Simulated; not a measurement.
# Scatterers in a linear Pb chain, part 2 of 5

Aim: how strongly do single defects scatter electrons in this chain?

DFT PBE, plane waves, PAW; relaxation of a chain's period (the session's first sound run).

So far. Step 2 (The relaxed wire): The cell's length comes to 2.919 Å with no moment.

## 3. Bands of the perfect wire

This step: DFT PBE, plane waves, PAW; channels and complex bands of a perfect chain.

At the relaxed period the Bloch states of the perfect chain are found at each energy: those that move forward count the open channels, and those that decay describe how a disturbance dies away inside the wire itself. An energy step of 0.035 eV is under the 0.039 eV that the program asks for its thermal average at 300 K.

Input file input.yaml:

```yaml
crystal:
  lattice:
    - [7.5, 0.0, 0.0]
    - [0.0, 7.5, 0.0]
    - [0.0, 0.0, 2.9190662316]
  atoms:
    - { symbol: Pb, position: [0.5, 0.5, 0.0] }
kpoints:
  mp_grid: { grid: [1, 1, 28] }
scf:
  occupations: { method: fermi_dirac, width: 0.05 }
hamiltonian:
  xc: pbe
output:
  transmission:
    e_range: [-2, 2]
    de: 0.035
    kmesh: [1, 1]
    reduced_basis: true
    leads: [[0, 0]]
```

Command:

```
$ dft run input.yaml --threads 4 --pin off --max-ram 8192MiB --backend cpu --events-out ev --progress --plain --runs-dir out
```

Numbers of over 12 decimals in the logs are rounded to 6 here.

The log of the run:

```text
[...]
Crystal: 1 atoms, lattice volume = 164.197 Å³
Basis set: ecut = 420 eV, 3225 PW (Γ)
Bands: 11, of which v1, the nominal top of the filled ones, is band 7 counted from 1 (6 counted from 0)
Symmetry: 16 space group operations
[...]
k-points: 15 of 28
[...]
SCF iter   1: F=—  HF=-11905.086194 eV  |F-HF|=—  |Δ(HF+E_count)|=         —  Δρ=1.69e-3  dr2=7.63e-3  ethr=1.77e-3  ⟨swp⟩=6.4  Hψ=1144  notcnv=0
[...]
SCF iter   6: F=-11905.085725 eV  HF=-11905.085725 eV  |F-HF|=1.45e-8  |Δ(HF+E_count)|=   4.73e-7  Δρ=3.84e-6  dr2=2.42e-8  ethr=7.14e-10  ⟨swp⟩=2.4  Hψ=723  notcnv=0
SCF 1 converged in 6 iterations: F = -11905.085725 eV  dr2 = 2.42e-8
[...]
transmission: 4 of 24 steps passed
transmission: 8 of 24 steps passed
[...]
transmission: 24 of 24 steps passed
SCF converged after 6 iterations
Free energy (F): -11905.085725 eV
[...]
Internal energy: -11905.072488 eV  (E = F + TS)
E sigma→0 (E₀):  -11905.079106 eV
Entropy (-TS):   -0.013237 eV (-13.237 meV/atom)
Fermi energy:    -1.289576 eV
[...]
--- Band table (eV; the first three rows and the last of 15) ---
  k-point 0: bands = [... 3 lower, -18.0051, -18.0051, -10.8085, -1.9874, -1.9874, 1.3856, 2.8894, 4.4379]
  k-point 1: bands = [... 3 lower, -18.0108, -18.0108, -10.7867, -1.9601, -1.9601, 1.4074, 2.9113, 4.4589]
  k-point 2: bands = [... 3 lower, -18.0274, -18.0274, -10.7213, -1.8786, -1.8786, 1.4727, 2.9768, 4.5219]
  k-point 14: bands = [... 3 lower, -18.1785, -17.7693, -6.9870, -3.6870, 1.4930, 1.4930, 5.2214, 5.2214]
--- Transmission ---
  basis      : 497 plane waves across, 4 finite elements along
  points     : 1, standing for a mesh of 1 x 1
  filling    : by the input's occupations and mesh, since the crystals that have channels conduct as metals do. If one of these is a semiconductor, that mesh has misplaced its level
  energies   : 115 from -2.000000 to 1.990000 eV about the Fermi level, 0.035000 eV apart; the leads are filled to 0.000000 eV, and channels, transmission and decay are at -0.005000 eV
  crystal 0  : Pb1, at the sites [0, 0], period 2.9191 Å: whole cells are its period
    offset         : up to 0.0000 Å between an atom of the period and one for which it stands
    filled         : 20.2 meV over the level at which it is neutral
    channels       : 3.000000e0 a spin
    conductance    : 4.1323e14 S/m² at 300 K; may be off by some 0.0 % by where its bands' edges are placed, 0.0 % from the distance to neutral
```

It took 5.2 s on 4 threads of Intel Xeon Platinum 8375C at 2.90GHz (Ice Lake), shared host; peak memory 0.49 GiB.

The column dr2 measures how far the density is from self-consistency, as an energy; F and HF (Harris–Foulkes) agree once it is small.

This step gave:

| Quantity | Value |
| --- | --- |
| energy at zero smearing | -11905.0791 eV |
| channels at the energy nearest the Fermi level, one spin | 3 |
| conductance of the lead as this run defines it | 3.000 G₀ |
| band gap | 0 eV |

Open channels of the lead, one spin against energy, zero at the Fermi level:

```tsv
energy (eV)	open channels of the lead, one spin
-2.000	1
-1.790	1
-1.615	1
-1.405	1
-1.195	1
-0.985	1
-0.810	1
-0.600	3
-0.390	3
-0.215	3
-0.005	3
0.205	3
0.415	3
0.590	3
0.800	3
1.010	3
1.185	3
1.395	3
1.605	3
1.815	3
```

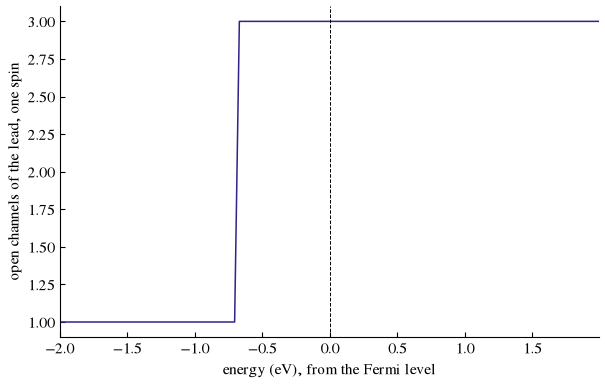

Open channels of the lead, one spin, plotted against energy.

The slowest values at each energy, most degenerate partners merged, listed up to 1.5 1/Å. Table of Im kz of the slowest decaying states by energy, zero at the Fermi level:

```tsv
energy (eV)	decay 1 (Å⁻¹)	decay 2 (Å⁻¹)	decay 3 (Å⁻¹)	decay 4 (Å⁻¹)
-2.000	0.515	1.13	1.29	1.37
-1.510	0.412	1.07	1.24	1.33
-0.985	0.248	0.998	1.18	1.29
-0.495	0.928	1.12	1.24	1.32
-0.005	0.853	1.06	1.20	1.27
0.485	0.771	1.000	1.15	1.22
1.010	0.672	0.926	1.10	1.15
1.500	0.564	0.851	1.05	1.09
```

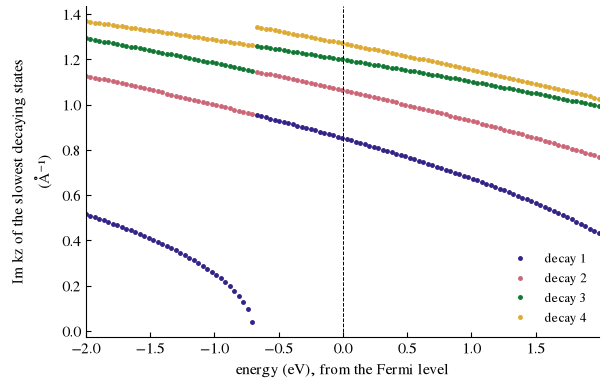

Im kz of the slowest decaying states, plotted against energy.

By hand: the program gives 4.1323 × 10^14 S/m² over the cell's cross-section of 56.25 Å² = 5.625 × 10^-19 m², so one cell conducts 2.324 × 10^-4 S. Divided by G0 = 2e²/h = 7.748 × 10^-5 S this is 3.00 G0, a resistance of 4.30 kΩ.

At the computed energy nearest the Fermi level there are 3 channels a spin, and the thermal average gives 3.00 G₀.

## 4. Relaxation of the scattering region, defect one Pb replaced by Re

This step: DFT PBE, plane waves, PAW; relaxation of a junction in a chain, ends held.

System of this step: linear Pb chain, one Pb replaced by Re. The cell holds 12 atoms: 11 Pb and 1 Re. Cell: a = 7.500 Å, b = 7.500 Å, c = 35.119 Å, α = 90.0°, β = 90.0°, γ = 90.0°. Regions: held atoms, 7 atoms (7 Pb); free atoms, 5 atoms (4 Pb and 1 Re). Vacuum lies along a and b. The structure's axis is c.

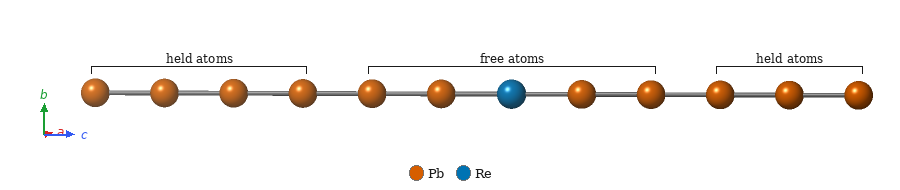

The cell of this step (lead orange, rhenium blue).

5 atoms at the defect are free to relax, while 7 stay where the perfect chain has them, so that the ends still repeat as a lead.

Input file input.yaml:

```yaml
crystal:
  lattice:
    - [7.5, 0.0, 0.0]
    - [0.0, 7.5, 0.0]
    - [0.0, 0.0, 35.1187947793]
  atoms:
    - { symbol: Pb, position: [0.5, 0.5, 0.0] }
    - { symbol: Pb, position: [0.5, 0.5, 0.083119772] }
    - { symbol: Pb, position: [0.5, 0.5, 0.166239545] }
    - { symbol: Pb, position: [0.5, 0.5, 0.249359317] }
    - { symbol: Pb, position: [0.5, 0.5, 0.33247909] }
    - { symbol: Pb, position: [0.5, 0.5, 0.415598862] }
    - { symbol: Re, position: [0.5, 0.5, 0.5], spin: 2.0 }
    - { symbol: Pb, position: [0.5, 0.5, 0.584401138] }
    - { symbol: Pb, position: [0.5, 0.5, 0.66752091] }
    - { symbol: Pb, position: [0.5, 0.5, 0.750640683] }
    - { symbol: Pb, position: [0.5, 0.5, 0.833760455] }
    - { symbol: Pb, position: [0.5, 0.5, 0.916880228] }
magnetization:
  spin_polarized: true
kpoints:
  mp_grid: { grid: [1, 1, 2] }
scf:
  occupations: { method: fermi_dirac, width: 0.05 }
hamiltonian:
  xc: pbe
relax:
  constraints: [{ sites: [0, 1, 2, 3, 9, 10, 11] }]
  f_tol: 0.03
  max_steps: 40
```

The log of the run:

```text
[...]
Crystal: 12 atoms, lattice volume = 1975.432 Å³
Basis set: ecut = 420 eV, 38621 PW (Γ), exchange–correlation on 108×108×480 points (8 copies of the dense FFT grid, shifted against one another)
Bands: 103, of which v1, the nominal top of the filled ones, is band 85 counted from 1 (84 counted from 0)
Symmetry: 16 space group operations
[...]
k-points: 2
[...]
Starting moments: Σ|m| = 2 μB on 1 of 12 sites
[...]
SCF iter   1: F=—  HF=-141817.196586 eV  |F-HF|=—  |Δ(HF+E_count)|=         —  Δρ=5.84e-3 (↑5.84e-3 ↓5.74e-3)  dr2=5.85e0  dr2_m=3.00e-1  M=2.287 μB ∫|m|=2.620 μB  β_m=0.30  ethr=3.10e-3  ⟨swp⟩=6.8  Hψ=1614  notcnv=0  defer=2
[...]
SCF iter  12: F=-141817.638200 eV  HF=-141817.638203 eV  |F-HF|=2.98e-6  |Δ(HF+E_count)|=   6.31e-6  Δρ=5.54e-6 (↑4.19e-6 ↓5.54e-6)  dr2=3.66e-6  dr2_m=8.34e-8  M=3.485 μB ∫|m|=6.615 μB  ethr=5.10e-9  ⟨swp⟩=2.5  Hψ=1303  notcnv=0
SCF 1 converged in 12 iterations: F = -141817.638200 eV  dr2 = 3.66e-6
[...]
relax step   1: F+E_penalty+E_count = -141817.63819974 eV  Δ(F+E_penalty+E_count) = +0.000e0 eV  max|allowed force component| = 1.071e0 eV/Å  Δτ_max = 0.0000 Å  (12 SCF iters, dr2 threshold 2.25e-5 eV, accepted)
[...]
Starting moments: Σ|m| = 2 μB on 1 of 12 sites; this step starts from the density that it was given
[...]
SCF iter   6: F=-141817.932718 eV  HF=-141817.932716 eV  |F-HF|=2.55e-6  |Δ(HF+E_count)|=   3.38e-5  Δρ=1.53e-5 (↑1.53e-5 ↓1.35e-5)  dr2=1.20e-5  dr2_m=3.12e-6  M=3.289 μB ∫|m|=6.093 μB  ethr=2.07e-8  ⟨swp⟩=2.8  Hψ=1413  notcnv=0
SCF 2 converged in 6 iterations: F = -141817.932718 eV  dr2 = 1.20e-5
relax step   2: F+E_penalty+E_count = -141817.93271850 eV  Δ(F+E_penalty+E_count) = -2.945e-1 eV  max|allowed force component| = 2.895e-1 eV/Å  Δτ_max = 0.1961 Å  (6 SCF iters, dr2 threshold 7.16e-5 eV, accepted)
SCF iter   1: F=—  HF=-141817.940037 eV  |F-HF|=—  |Δ(HF+E_count)|=         —  Δρ=5.54e-4 (↑4.93e-4 ↓5.54e-4)  dr2=3.88e-2  dr2_m=2.02e-3  M=3.169 μB ∫|m|=5.944 μB  β_m=0.65  ethr=2.80e-4  ⟨swp⟩=5.0  Hψ=1173  notcnv=0  defer=8
[...]
SCF iter   8: F=-141817.943906 eV  HF=-141817.943906 eV  |F-HF|=8.87e-8  |Δ(HF+E_count)|=   5.48e-6  Δρ=3.38e-6 (↑3.11e-6 ↓3.38e-6)  dr2=7.61e-7  dr2_m=1.47e-7  M=3.255 μB ∫|m|=5.830 μB  ethr=1.59e-9  ⟨swp⟩=2.5  Hψ=1567  notcnv=0
SCF 3 converged in 8 iterations: F = -141817.943906 eV  dr2 = 7.61e-7
relax step   3: F+E_penalty+E_count = -141817.94390551 eV  Δ(F+E_penalty+E_count) = -1.119e-2 eV  max|allowed force component| = 2.135e-1 eV/Å  Δτ_max = 0.0731 Å  (8 SCF iters, dr2 threshold 5.24e-6 eV, accepted)
[...]
relax step   4: F+E_penalty+E_count = -141817.94899236 eV  Δ(F+E_penalty+E_count) = -5.087e-3 eV  max|allowed force component| = 5.984e-3 eV/Å  Δτ_max = 0.0250 Å  (5 SCF iters, dr2 threshold 3.33e-6 eV, accepted)
[...]
SCF iter   4: F=-141817.948995 eV  HF=-141817.948995 eV  |F-HF|=1.09e-8  |Δ(HF+E_count)|=   2.67e-7  Δρ=7.84e-7 (↑5.35e-7 ↓7.84e-7)  dr2=3.66e-8  dr2_m=6.73e-9  M=3.271 μB ∫|m|=5.903 μB  ethr=4.50e-11  ⟨swp⟩=2.0  Hψ=1583  notcnv=0
SCF 5 converged in 4 iterations: F = -141817.948995 eV  dr2 = 3.66e-8
relax step   5: F+E_penalty+E_count = -141817.94899472 eV  Δ(F+E_penalty+E_count) = -2.351e-6 eV  max|allowed force component| = 5.759e-3 eV/Å  Δτ_max = 0.0000 Å  (4 SCF iters, accepted)
SCF converged after 4 iterations
Magnetization: 3.2711 μB (86.1355 up, 82.8645 down)
Absolute magnetization: 5.9407 μB (∫|ρ↑−ρ↓|, with the PAW one-centre terms)
[...]
Per-site moments (μB) at R_I (Å): [(-0.058753, 1.204115), (0.044138, 1.204115), (-0.022898, 1.204115), (-0.030786, 1.204115), (0.100652, 1.245836), (-0.087480, 1.121924), (2.551433, 1.121924), (-0.087480, 1.121924), (0.100652, 1.245836), (-0.030786, 1.204115), (-0.022898, 1.204115), (0.044138, 1.204115)]
Free energy (F): -141817.948995 eV
[...]
Internal energy: -141817.819085 eV  (E = F + TS)
E sigma→0 (E₀):  -141817.884040 eV
Entropy (-TS):   -0.129909 eV (-10.826 meV/atom)
Fermi energy:    -1.257185 eV
[...]
--- Forces (eV/Å), atoms counted from 1 ---
  atom   1  Pb    -0.00000000    -0.00000000     0.00000000
  atom   2  Pb     0.00000000     0.00000000     0.10042822
  atom   3  Pb     0.00000000     0.00000000    -0.03058774
  atom   4  Pb     0.00000000     0.00000000     0.31862302
  atom   5  Pb     0.00000000    -0.00000000     0.00575906
  atom   6  Pb    -0.00000000     0.00000000    -0.00049615
  atom   7  Re    -0.00000000     0.00000000     0.00000000
  atom   8  Pb     0.00000000     0.00000000     0.00049615
  atom   9  Pb     0.00000000    -0.00000000    -0.00575906
  atom  10  Pb     0.00000000     0.00000000    -0.31862302
  atom  11  Pb     0.00000000     0.00000000     0.03058774
  atom  12  Pb     0.00000000     0.00000000    -0.10042822
  max |Σ_I F_I| component: 1.39e-17 eV/Å
--- Relaxed structure (5 steps of the walk, 5 accepted, 0 SCFs on fresh bases) ---
  F+E_penalty+E_count = -141817.94899472 eV   max|allowed force component| = 5.759e-3 eV/Å
  atoms:
    - { symbol: Pb, position: [0.5, 0.5, 0.0] }
    - { symbol: Pb, position: [0.5, 0.5, 0.083120] }
    - { symbol: Pb, position: [0.5, 0.5, 0.166240] }
    - { symbol: Pb, position: [0.5, 0.5, 0.249359] }
    - { symbol: Pb, position: [0.5, 0.5, 0.336554] }
    - { symbol: Pb, position: [0.5, 0.5, 0.422554] }
    - { symbol: Re, position: [0.5, 0.5, 0.500000] }
    - { symbol: Pb, position: [0.5, 0.5, 0.577446] }
    - { symbol: Pb, position: [0.5, 0.5, 0.663446] }
    - { symbol: Pb, position: [0.5, 0.5, 0.750641] }
    - { symbol: Pb, position: [0.5, 0.5, 0.833760] }
    - { symbol: Pb, position: [0.5, 0.5, 0.916880] }
```

It took 49 s on 4 threads; peak memory 3.8 GiB.

The steps of the relaxation:

```tsv
step	energy less that of the first step (eV)	largest force component (eV/Å)
1	0.0000	1.0706
2	-0.2945	0.2895
3	-0.3057	0.2135
4	-0.3108	0.0060
5	-0.3108	0.0058
```

The run keeps the 16 symmetry operations that it works with, so distortions that break them were not tested.

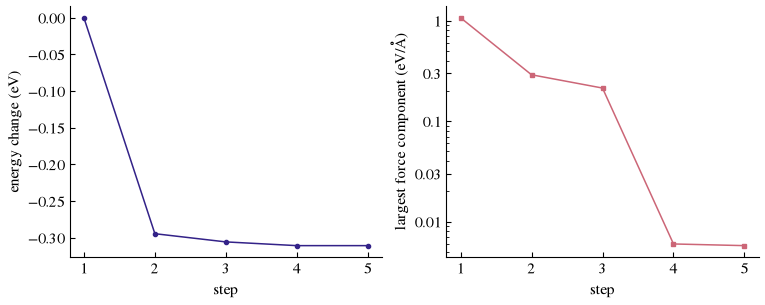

Energy and largest force along the relaxation.

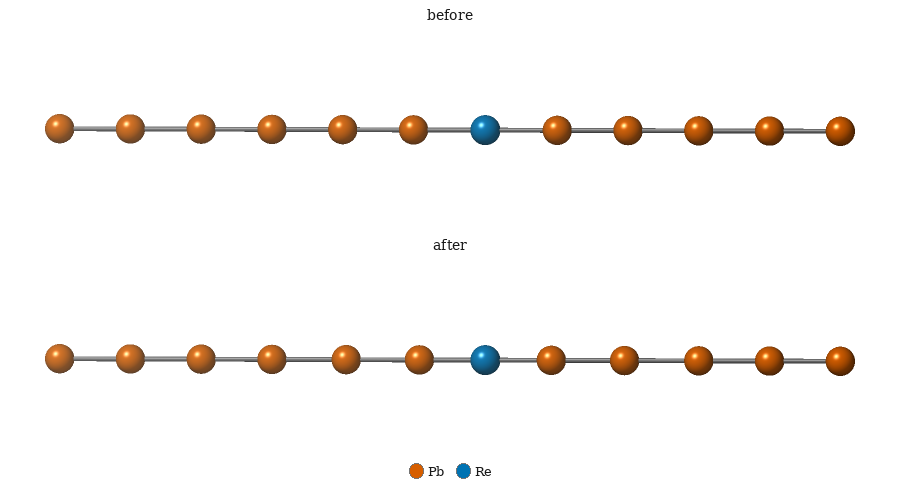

Before and after, at one scale.

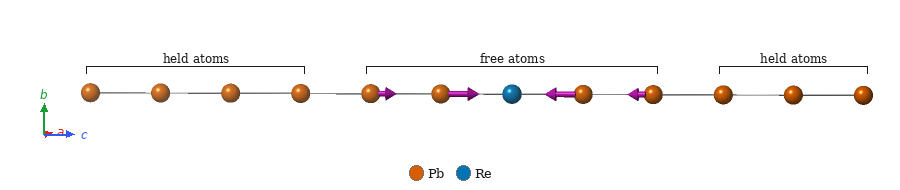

Displacements in the relaxation, exaggerated; the longest in the cell stands for 0.24 Å.

The atoms that moved most (Å):

```tsv
atom	dx	dy	dz	length
Pb6	0.000	0.000	0.244	0.244
Pb8	0.000	0.000	-0.244	0.244
Pb5	0.000	0.000	0.143	0.143
Pb9	0.000	0.000	-0.143	0.143
```

This step gave:

| Item | Value |
| --- | --- |
| energy at zero smearing | -141817.8840 eV |
| total moment | 3.271 μB |
| absolute moment | 5.941 μB |

Site moment by atom:

```tsv
atom	site moment (μB)
Pb1	-0.06
Pb2	0.04
Pb3	-0.02
Pb4	-0.03
Pb5	0.10
Pb6	-0.09
Re7	2.55
Pb8	-0.09
Pb9	0.10
Pb10	-0.03
Pb11	-0.02
Pb12	0.04
```

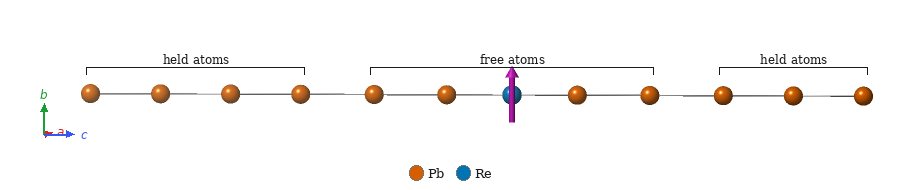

Site moment as arrows, the longest 2.55 μB. Up and down stand for the sign. Arrows give size and sign along the axis of quantisation, drawn up and down the page.

The largest force component on a free atom ends at 0.006 eV/Å, under the limit of 0.03. Re ends nearest to Pb at 2.72 Å and Pb at 2.72 Å; its sphere holds +2.55 μB.

[end of part 2 of 5]

[Logs are printed without paths, hosts, clocks, repeated set-up lines and the standing remarks that a program may print on its own settings, such as how far it seeks lower states.]

[Hosts, paths, dates, database ids (printed as entryN), source tags and the programs' standing remarks are cut or masked in the printed files.]
